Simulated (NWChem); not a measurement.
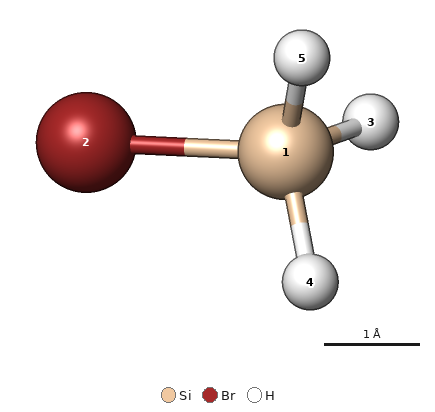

**Figure 1.** The input geometry (ball-and-stick view, seen at a tilt; atoms are numbered from 1 in the order of the input).

**Run report: SiH3Br (charge +1), single-point calculation**

The run: single-point calculation of SiH3Br, charge +1, multiplicity 2. Method and program: HF/def2-TZVP, UHF (NWChem 7.3.0).

The run did not end well. The geometry is that of the parent species in another charge or spin state. The geometry comes from this level: PBE0-D4/def2-TZVP.

## Input
```
start brh3si
title "BrH3Si hf"
memory total 2200 mb
charge 1

geometry units angstroms noautosym nocenter noautoz
  Si   -0.147420    0.056100   -0.043220
  Br    1.853020   -0.705130    0.543250
  H    -1.064550   -0.105170    1.107850
  H    -0.625550   -0.731350   -1.202270
  H    -0.015510    1.485560   -0.405610
end

basis spherical bse
  * library def2-TZVP
end

scf
  doublet
  uhf
  thresh 1e-08
  maxiter 80
  print low
end

task scf energy
```

Command:
```bash
nwchem brh3si.nw > brh3si.out
```

## What the program printed
```
Northwest Computational Chemistry Package (NWChem) 7.3.0
             --------------------------------------------------------

           Job information
           ---------------

    nwchem branch   = 7.3.0
    use scalapack   = T
    input           = brh3si.nw
    prefix          = brh3si.
    data base       = ./brh3si.db
    status          = startup
    nproc           =        1

           Memory information
           ------------------

    heap     =     72089598 doubles =      550.0 Mbytes
    stack    =     72089595 doubles =      550.0 Mbytes
    global   =    144179200 doubles =     1100.0 Mbytes (distinct from heap & stack)
    total    =    288358393 doubles =     2200.0 Mbytes
    verify   = yes
    hardfail = no

           Directory information
           ---------------------

  0 permanent = .
  0 scratch   = .

                                NWChem Input Module
                                -------------------

                                     BrH3Si hf
                                     ---------

 Scaling coordinates for geometry "geometry" by  1.889725989
 (inverse scale =  0.529177249)

                             Geometry "geometry" -> ""
                             -------------------------

 Output coordinates in angstroms (scale by  1.889725989 to convert to a.u.)

  No.       Tag          Charge          X              Y              Z
 ---- ---------------- ---------- -------------- -------------- --------------
    1 Si                  14.0000    -0.14742000     0.05610000    -0.04322000
    2 Br                  35.0000     1.85302000    -0.70513000     0.54325000
    3 H                    1.0000    -1.06455000    -0.10517000     1.10785000
    4 H                    1.0000    -0.62555000    -0.73135000    -1.20227000
    5 H                    1.0000    -0.01551000     1.48556000    -0.40561000

      Atomic Mass
      -----------

      Si                27.976930
      Br                79.916500
      H                  1.007825

 Effective nuclear repulsion energy (a.u.)     150.8302450605

            Nuclear Dipole moment (a.u.)
            ----------------------------
        X                 Y               Z
 ---------------- ---------------- ----------------
   115.4361985809   -43.9268884744    33.8424224281

            XYZ format geometry
            -------------------
     5
 geometry
 Si                   -0.14742000     0.05610000    -0.04322000
 Br                    1.85302000    -0.70513000     0.54325000
 H                    -1.06455000    -0.10517000     1.10785000
 H                    -0.62555000    -0.73135000    -1.20227000
 H                    -0.01551000     1.48556000    -0.40561000

 ==============================================================================
                                internuclear distances
 ------------------------------------------------------------------------------
       center one      |      center two      | atomic units |  angstroms
 ------------------------------------------------------------------------------
    2 Br               |   1 Si               |     4.19382  |     2.21927
    3 H                |   1 Si               |     2.79788  |     1.48057
    4 H                |   1 Si               |     2.79787  |     1.48057
    5 H                |   1 Si               |     2.79787  |     1.48057
 ------------------------------------------------------------------------------
                         number of included internuclear distances:          4
 ==============================================================================

 ==============================================================================
                                 internuclear angles
 ------------------------------------------------------------------------------
        center 1       |       center 2       |       center 3       |  degrees
 ------------------------------------------------------------------------------
    2 Br               |   1 Si               |   3 H                |   108.39
    2 Br               |   1 Si               |   4 H                |   108.39
    2 Br               |   1 Si               |   5 H                |   108.39
    3 H                |   1 Si               |   4 H                |   110.53
    3 H                |   1 Si               |   5 H                |   110.53
    4 H                |   1 Si               |   5 H                |   110.53
 ------------------------------------------------------------------------------
                            number of included internuclear angles:          6
 ==============================================================================

 Summary of "ao basis" -> "" (spherical)
 ------------------------------------------------------------------------------
       Tag                 Description            Shells   Functions and Types
 ---------------- ------------------------------  ------  ---------------------
 *                         def2-TZVP                  on all atoms

                      Basis "ao basis" -> "ao basis" (spherical)
                      -----
  [basis functions not shown]

 Summary of "ao basis" -> "ao basis" (spherical)
 ------------------------------------------------------------------------------
       Tag                 Description            Shells   Functions and Types
 ---------------- ------------------------------  ------  ---------------------
 Si                        def2-TZVP                13       37   5s5p2d1f
 Br                        def2-TZVP                16       48   6s5p4d1f
 H                         def2-TZVP                 4        6   3s1p

                                 NWChem SCF Module
                                 -----------------

                                     BrH3Si hf

  ao basis        = "ao basis"
  functions       =   103
  atoms           =     5
  alpha electrons =    26
  beta  electrons =    25
  charge          =   1.00
  wavefunction    = UHF
  input vectors   = atomic
  output vectors  = ./brh3si.movecs
  use symmetry    = F
  symmetry adapt  = F

 Forming initial guess at       0.1s

 Starting SCF solution at       1.3s

  ga_iter_lsolve: convergence stagnant ... aborting solve
```

## Outcome

| quantity | value |
| --- | --- |
| outcome | stopped at the time limit |
| basis functions | 103 |
| hardware | 1 thread of Intel Xeon (Granite Rapids), 12 GiB of memory available, shared host |
| wall time | 3.3 min |
| peak memory | 0.11 GiB |

## What went wrong

The run was cut off by its time limit, so the output is incomplete.
